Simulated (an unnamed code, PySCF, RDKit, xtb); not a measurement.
**AlSnSiH3F2: a search for the lowest isomer**

Only the formula AlSnSiH3F2 is given. Aim: find the structure of lowest free energy at 298.15 K, then its properties.

The funnel: GFN2-xTB relaxations, single points with a density functional, relaxations at r2SCAN-D4/def2-SVP, harmonic vibrations, and a last energy at a higher level. All values are calculated.

6 further runs of the same task are left out: 6 set aside as unsound or not needed.

## (1) Candidates

All bonding patterns within simple valence rules are listed by program: one Lewis structure each, at most two rings and one unusual centre or charged pair. O–O, O–halogen and N–halogen bonds and N–N–N chains are not drawn. That gives 120 candidates.

c002 [F][Al+][Si-](F)[SnH3]; c003 [F][Sn]([F])([Al])[SiH3]; c011 [F][AlH][Sn]([F])=[SiH2]; c016 F[SiH](F)[SnH-][AlH+]; c017 [F][AlH]/[SnH]=[SiH]/F; c019 F[Si](F)([Al])[SnH3]; c031 F[SiH](F)[Sn][AlH2] (triplet); c034 [F][Al]([F])[SiH]=[SnH2]; c039 [F][Sn]1([F])[AlH2-][SiH+]1; c043 F[SiH](F)[SnH2][Al]; c050 F[Si][Sn@H]([F])[AlH2]; c051 [F][Al-]1([F])[SiH2][SnH+]1; c057 F[SiH2][Al+][SnH-][F]; c073 F[SiH](F)[Sn][AlH2]; c077 [F][Al]([F])[SiH2][SnH]; c079 [F][Sn-]([F])[Al+][SiH3]; c089 [F][AlH-]([F])[Si+]=[SnH2]; c091 [F]/[SnH]=[Si](\F)[AlH2]; c092 [F][AlH][Si@H](F)[SnH] (triplet); c097 [F]/[SnH]=[Si](/F)[AlH2]; c130 [F][Sn][Al]([F])[SiH3] (triplet); c138 F[SiH2][Al]([F])[SnH]; c149 [F][Al]([F])[SiH2][SnH] (triplet); c154 [F][SnH]([F])[Si][AlH2] (triplet); c161 [F][Al]1[SnH2][Si@@H]1F; c168 F[SiH](F)[AlH][SnH] (triplet); c175 [F][SnH2][Si-](F)[AlH+]; c176 F[Si](F)([AlH2])[SnH] (triplet); c189 [F][AlH]/[SiH]=[SnH]\[F]; c199 [F][AlH]/[SnH]=[SiH]\F; c204 [F][SnH]([F])[SiH2][Al]; c261 [F][AlH][SiH2][Sn][F] (triplet); c273 [F][Al]1[SiH2][Sn@@H]1[F]; c279 F[Si@@H]1[AlH][Sn@@H]1[F]; c295 [F][Al+][Sn-]([F])[SiH3]; c301 [F][Al+][Si@H-](F)=[SnH2]; c306 [F][SnH]([F])[AlH][SiH]; c313 [F][Al]([F])[SnH]=[SiH2]; c314 F[Si](F)=[SnH][AlH2]; c331 [F][SnH]([F])[AlH][SiH] (triplet); and 80 more.

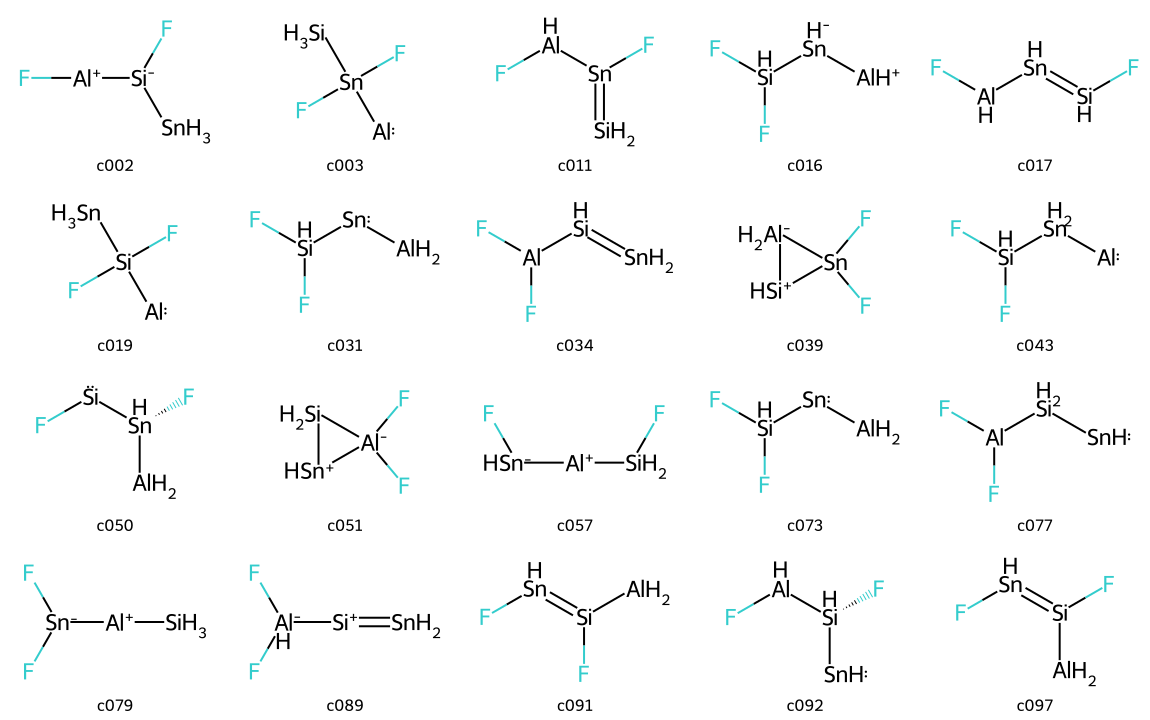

Structural formulas of the candidates (the first 20).

Candidates are built by distance geometry, with a force field where one applies, in up to four conformers (letters a to d). 16 starts with atoms placed at random are added, to find patterns that the rules miss.

## (2) Cheap relaxation of all starts

All 203 starts are relaxed the same way. One of them, c550a (enumerated, embedded by distance geometry and UFF), in full:

Input file start.xyz:

```xyz
8
c550a
Al    -1.930488     0.309793     3.717691
F     -1.432442     2.009100     3.993853
F      0.643837    -0.170859    -1.716914
Si    -0.569511    -1.067481    -0.864346
Sn    -1.200151    -0.431983     1.260168
H     -1.220968    -0.663926     4.764910
H     -3.493718     0.178462     3.873118
H     -1.192476    -2.257989    -1.488065
```

On the command line:

```sh
$ xtb start.xyz --gfn 2 --opt
```

What it wrote, cut to the lines that bear on the results:

```text
* xtb version 6.7.1
[...]
          :  # basis functions                  41          :
[...]
          :  # electrons                        28          :
[...]
          :  Hamiltonian                  GFN2-xTB          :
[...]
          :  net charge                          0          :
          :  unpaired electrons                  0          :
[...]
   *** convergence criteria satisfied after 18 iterations ***
[...]
   *** GEOMETRY OPTIMIZATION CONVERGED AFTER 88 ITERATIONS ***
[...]
   *** convergence criteria satisfied after 3 iterations ***
[...]
         ::                     SUMMARY                     ::
         :::::::::::::::::::::::::::::::::::::::::::::::::::::
         :: total energy             -16.068747526167 Eh    ::
         :: gradient norm              0.000984985430 Eh/a0 ::
         :: HOMO-LUMO gap              1.837113042242 eV    ::
         ::.................................................::
         :: SCC energy               -16.114813872923 Eh    ::
         :: -> isotropic ES            0.058615689871 Eh    ::
         :: -> anisotropic ES          0.002959226070 Eh    ::
         :: -> anisotropic XC         -0.007358559490 Eh    ::
         :: -> dispersion             -0.006255592898 Eh    ::
         :: repulsion energy           0.046066346756 Eh    ::
         :: add. restraining           0.000000000000 Eh    ::
         :: total charge              -0.000000000000 e     ::
         :::::::::::::::::::::::::::::::::::::::::::::::::::::
[...]
        14        2.0000           -0.3600225              -9.7967 (HOMO)
        15                         -0.2925098              -7.9596 (LUMO)
[...]
          | TOTAL ENERGY              -16.068747526167 Eh   |
          | GRADIENT NORM               0.000984985430 Eh/α |
          | HOMO-LUMO GAP               1.837113042242 eV   |
           -------------------------------------------------
[...]
```

## (3) The minima found

203 of the 203 relaxations converged; 39 ended on a minimum already found. 164 distinct structures remain, the lowest 22 here:

| label | start | SMILES after | spin | energy (kcal/mol) | note |
| --- | --- | --- | --- | --- | --- |
| c051a | drawn | [F][Al]1([F])[SiH2][SnH]1 ‡ | singlet | 0.0 |  |
| c389a | drawn | [F][Al]1([F])[SiH2][SnH]1 ‡ | singlet | 0.1 | bonds changed |
| c313a | drawn | [F][Al]([F])[SnH][SiH2] ‡ | singlet | 0.1 |  |
| c273a | drawn | [F][Al]1([F])[SiH2][SnH]1 ‡ | singlet | 0.2 | bonds changed |
| c682a | drawn | [F][Al]1([F])[SiH2][SnH]1 ‡ | singlet | 0.7 | bonds changed |
| c386a | drawn | [F][AlH]([F])[SiH][SnH] ‡ | singlet | 5.0 | bonds changed |
| c769 | random | [F][AlH2][F].[SiH][Sn] ‡ | singlet | 5.3 | loosely bound |
| c034a | drawn | [F][AlH]([F])[SiH][SnH] ‡ | singlet | 5.7 | bonds changed |
| c423 | random | [F][AlH]([F])[SiH][SnH] ‡ | singlet | 5.8 |  |
| c089a | drawn | [F][AlH]([F])[SiH][SnH] ‡ | singlet | 7.5 | bonds changed |
| c295a | drawn | [F][Al]([F])[Sn][SiH3] | singlet | 7.8 | bonds changed |
| c003a | drawn | [F][Al]([F])[Sn][SiH3] | singlet | 8.0 | bonds changed |
| c850a | drawn | [F][Al]([F])[Sn][SiH3] | singlet | 8.4 |  |
| c319 | random | [F][AlH2][F].[Si][SnH] ‡ | singlet | 10.1 | loosely bound |
| c077a | drawn | [F][Al]([F])[SiH2][SnH] | singlet | 10.3 |  |
| c257 | random | [F][AlH2][F].[Si][SnH] ‡ | singlet | 10.8 | loosely bound |
| c383a | drawn | [F][AlH]([F])[SiH][SnH] ‡ | singlet | 13.4 | bonds changed |
| c709a | drawn | [F][AlH3][Sn][Si][F] ‡ | singlet | 14.1 | bonds changed |
| c732a | drawn | [F][AlH]([F])[Sn][SiH2] ‡ | singlet | 14.1 | bonds changed |
| c189a | drawn | [F][AlH]([F])[SiH][SnH] ‡ | singlet | 14.2 | bonds changed |
| c781b | drawn | [F][AlH]([F])[SiH][SnH] ‡ | singlet | 14.5 | bonds changed |
| c050a | drawn and random | [F][AlH3][Sn][Si][F] ‡ | singlet | 15.0 | bonds changed |

‡ marks the bonded skeleton alone, with all bonds drawn single: no Lewis structure was assigned that passes a check against the bond lengths.

GFN2-xTB has no spin polarisation, so it can't rank spin states and is rough for open shells.

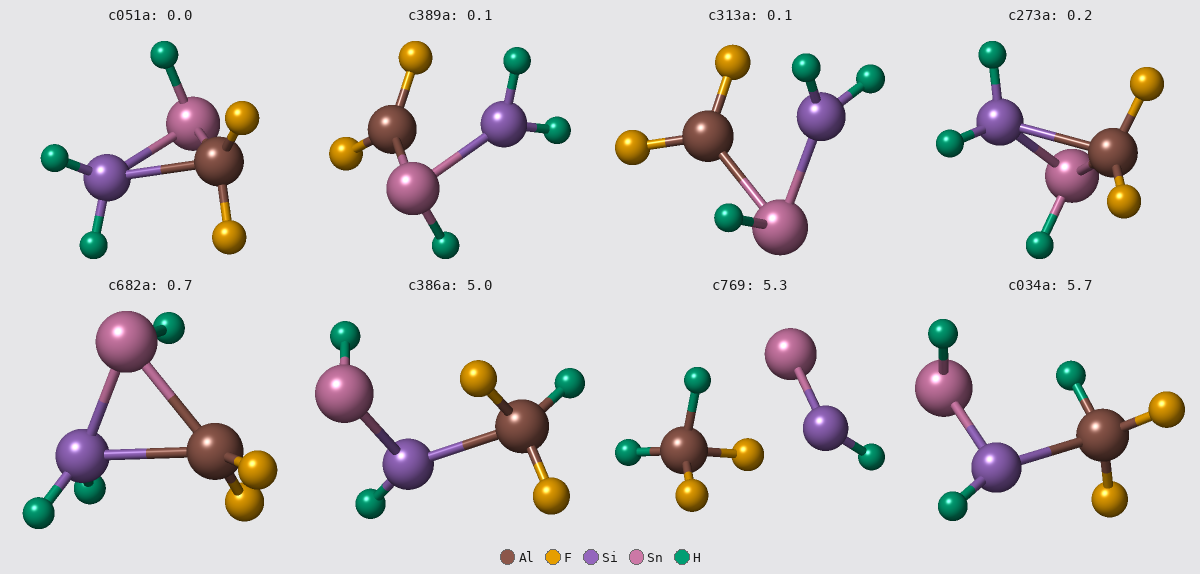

The 8 lowest minima that did not fall apart, with their GFN2-xTB energies in kcal/mol.

## (4) Second filter: single points

A choice of the minima (the low ones first, few conformers of a pattern, up to a cap) and the lowest that fell apart get a single point at r2SCAN-D4/def2-SVP on the tight-binding geometry, and one at HF/STO-3G for comparison. The lowest singlets are also tried as triplets at the same geometry (label ending in t). Within 40 kcal/mol but not screened, among others: c682a, c423, c089a, c850a, c383a, c189a, c781b, c199a, c685a, c017a and 62 more. The first, c051a:

Input file input.yaml:

```yaml
crystal:
  periodic: [false, false, false]
  atoms:
    - symbol: Al
      position_ang: [-1.927753, 0.422069, 0.973042]
    - symbol: F
      position_ang: [-3.394153, 0.617027, 0.225401]
    - symbol: F
      position_ang: [-1.561091, -1.177411, 1.255179]
    - symbol: Si
      position_ang: [0.591306, 1.050413, 0.239693]
    - symbol: Sn
      position_ang: [-0.476698, 2.293787, 2.170817]
    - symbol: H
      position_ang: [0.730326, 1.260957, -1.217595]
    - symbol: H
      position_ang: [1.388192, -0.193827, 0.313399]
    - symbol: H
      position_ang: [-1.090399, 3.390921, 0.910111]
basis:
  gaussian:
    orbitals: def2-SVP
hamiltonian:
  xc: {name: r2SCAN}
  dispersion: d4
scf:
  lower_state_search: "off"
output:
  orbitals: {seedname: orbitals}
```

On the command line:

```sh
$ dft run input.yaml --threads 2 --pin off --max-ram 4350MiB --events-out events.jsonl --progress --plain --runs-dir runs
```

What it wrote, cut to the lines that bear on the results:

```text
Warning: RAYON_NUM_THREADS=2 ignored (pool sized by the plan → 2); use --threads N
Functional definition: r2SCAN
  name "r2SCAN"
[...]
1150 factors; their error is unknown
[...]
mean field -25781.28688465 eV, -947.4448178269 hartree, gradient 8.3e-6 eV, S^2 0.000000; 0 other end points of the search recorded, 0 dependent functions left out
reference -25781.28689759 eV, -947.4448183024 hartree; 35, 35 occupied and 70, 70 virtual orbitals, 1150 factors
Total energy: -25781.33646089 eV, -947.4466397201 hartree
Checks for a lower state left out: stability, starts, cluster_reference, orbital_swaps, neighbouring_geometries, increment
```

Run time: 1.4 s. Hardware: 2 threads of Intel Xeon 6975P-C (Granite Rapids), shared host.

Relative energies in kcal/mol, each column from its lowest structure that stays in one piece:

| label | SMILES | spin | GFN2-xTB | HF/STO-3G | r2SCAN-D4/def2-SVP |
| --- | --- | --- | --- | --- | --- |
| c003a | [F][Al]([F])[Sn][SiH3] | singlet | 8.0 | 0.0 | 0.0 |
| c295a | [F][Al]([F])[Sn][SiH3] | singlet | 7.8 | 0.4 | 0.4 |
| c077a | [F][Al]([F])[SiH2][SnH] | singlet | 10.3 | 18.8 | 4.0 |
| c273a | [F][Al]1([F])[SiH2][SnH]1 ‡ | singlet | 0.2 | 36.6 | 10.8 |
| c051a | [F][Al]1([F])[SiH2][SnH]1 ‡ | singlet | 0.0 | 37.5 | 11.3 |
| c389a | [F][Al]1([F])[SiH2][SnH]1 ‡ | singlet | 0.1 | 40.5 | 13.8 |
| c313a | [F][Al]([F])[SnH][SiH2] ‡ | singlet | 0.1 | 40.5 | 14.2 |
| c003at | [F][Al]([F])[Sn][SiH3] | triplet | – | – | 19.0 |
| c732a | [F][AlH]([F])[Sn][SiH2] ‡ | singlet | 14.1 | 66.7 | 22.5 |
| c386a | [F][AlH]([F])[SiH][SnH] ‡ | singlet | 5.0 | 52.8 | 31.8 |
| c492 | [F][AlH]1[SnH][SiH]1[F] ‡ | singlet | 16.4 | 61.3 | 32.9 |
| c034a | [F][AlH]([F])[SiH][SnH] ‡ | singlet | 5.7 | 68.9 | 36.9 |
| c077at | [F][Al]([F])[SiH2][SnH] | triplet | – | – | 40.0 |
| c769 | [F][AlH2][F].[SiH][Sn] ‡ | singlet | 5.3 | 74.1 | 45.1 |
| c709a | [F][AlH3][Sn][Si][F] ‡ | singlet | 14.1 | 87.7 | 53.7 |
| c050a | [F][AlH3][Sn][Si][F] ‡ | singlet | 15.0 | 87.7 | 54.0 |
| c319 | [F][AlH2][F].[Si][SnH] ‡ | singlet | 10.1 | 91.7 | 56.0 |
| c257 | [F][AlH2][F].[Si][SnH] ‡ | singlet | 10.8 | 95.8 | 60.0 |
| c449a | [F][AlH2][F].[Si][SnH] ‡ | singlet | 16.4 | 158.6 | 85.7 |

‡ marks the bonded skeleton alone, with all bonds drawn single: no Lewis structure was assigned that passes a check against the bond lengths.

Measured from c003a, GFN2-xTB misplaces c257 by 57 kcal/mol against r2SCAN-D4/def2-SVP, so minima dropped on its energies alone could hide the lowest isomer.

(Continued in part 2 of 3.)
